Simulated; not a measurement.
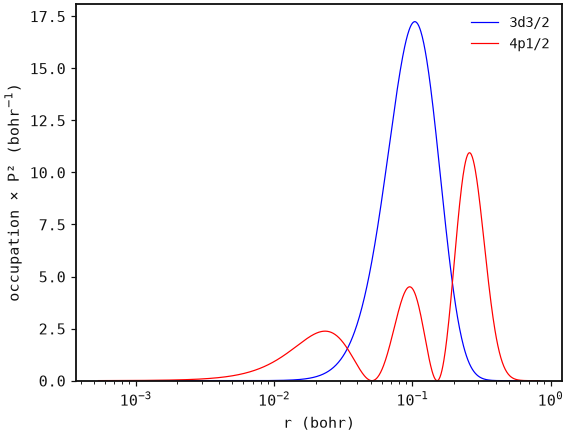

The Np⁷¹⁺ ion; electrons: [Ar] 3d2 4p2 (3d3/2: 2, 4p1/2: 2). Method: Dirac Kohn-Sham, AM05, spin-unpolarised, spherical densities, finite nucleus; computed with the in-house radial solver.

The plot shows the radial probability densities P² (large components) of 4p1/2 and 3d3/2, each times its occupation.

What does the plot show?

Answer. 3d3/2: outer maximum at 0.104 bohr, ⟨r⟩ = 0.123 bohr, 0 nodes, eigenvalue −8948 eV; 4p1/2: outer maximum at 0.259 bohr, ⟨r⟩ = 0.258 bohr, 2 nodes, eigenvalue −5375 eV.

Time and hardware: the run behind this needed 0.1 s of wall time on one thread (processor not recorded).
